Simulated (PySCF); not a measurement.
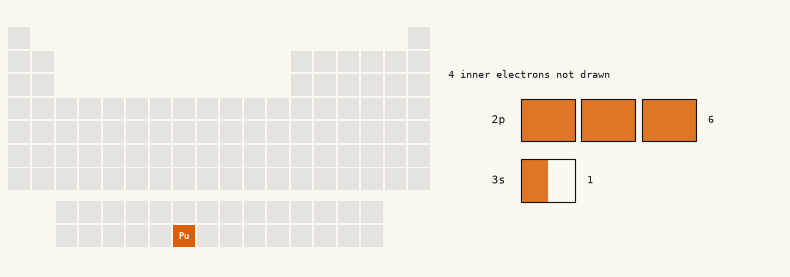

Fig. 1: Left, the place of plutonium in the periodic table; right, the outer shells of the nominal configuration: a box for each of the 2l + 1 orbitals, shaded by the share of the shell that is filled, with the electron count at the right.

**Run report: Pu⁸³⁺, atomic calculation**

System: Pu⁸³⁺, configuration 1s2 2s2 2p6 3s1, multiplicity 2.
Method: unrestricted HF, even-tempered 16s13p4d4f, spin-free X2C-1e, Gaussian nucleus (PySCF).

### Input
```python
from pyscf import gto, scf, dft, mp, cc
mol = gto.M(atom="Pu 0 0 0", charge=83, spin=1, symmetry="D2h",
            basis=gto.etbs([(0, 16, 31, 2.5), (1, 13, 40, 2.5), (2, 4, 140, 2.7), (3, 4, 220, 2.7)]),
            nucmod="G")
mf = scf.UHF(mol).sfx2c1e()
mf.irrep_nelec = {'Ag': (3, 2), 'B1u': (1, 1), 'B2u': (1, 1), 'B3u': (1, 1)}
mf.kernel()
```

The script is an equivalent of what the driver set up; the driver started from orbitals of its own, so the log can be shorter than this script's would be, and it computed the properties (radii, ⟨L²⟩, response) afterwards. It held the occupations shell by shell, which the script's counts by irreducible representation don't always enforce.

### Output (extracts)
```
damping factor = 0
level_shift factor = 0
DIIS = <class 'pyscf.scf.diis.CDIIS'>
diis_start_cycle = 1
diis_space = 10
diis_damp = 0
SCF conv_tol = 1e-09
SCF conv_tol_grad = None
number electrons alpha = 6  beta = 5
cycle= 1 E= -19517.9579228401  delta_E= -1.82e-11  |g|= 1.09e-08  |ddm|= 2.22e-09
converged SCF energy = -19517.9579228401  <S^2> = 0.75000075  2S+1 = 2.0000007
```

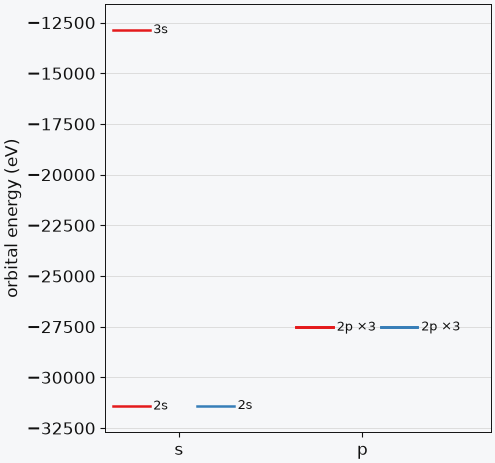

Fig. 2: Orbital energies of the mean field, from the top down to −31.42 keV, by angular momentum, α spin at the left of each column and β at the right; ×n counts the orbitals under one label. The highest filled orbital is 3s α at −12.86 keV, the lowest empty one s β at −12.67 keV.

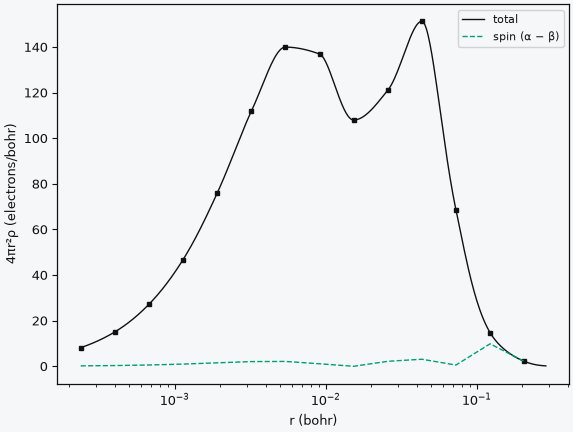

Fig. 3: Spherically averaged radial density 4πr²ρ of the mean field and its spin part; markers are the stored points, which are sparse, and the line is a monotone interpolation between them. The largest stored value is 151 electrons/bohr at r = 0.043 bohr. Root-mean-square radii of the shells: 1s 0.0148, 2p 0.0556, 2s 0.0590, 3s 0.142 bohr.

### Summary

```
             quantity                      value
              outcome                  converged
         total energy        −19517.9579 hartree
                 ⟨S²⟩                      0.750
static polarisability             0.000304 bohr³
  C₆ of the like pair    3.21×10⁻⁶ hartree bohr⁶
       SCF iterations                          1
             hardware  1 CPU thread, shared host
             CPU time    5.8 s (integrals apart)
```

### Notes

Radii and densities are those of the two-component orbitals, without the picture-change correction, so the innermost s shells come out slightly too small (about 1 % for 1s near Z = 40, more for heavier atoms).
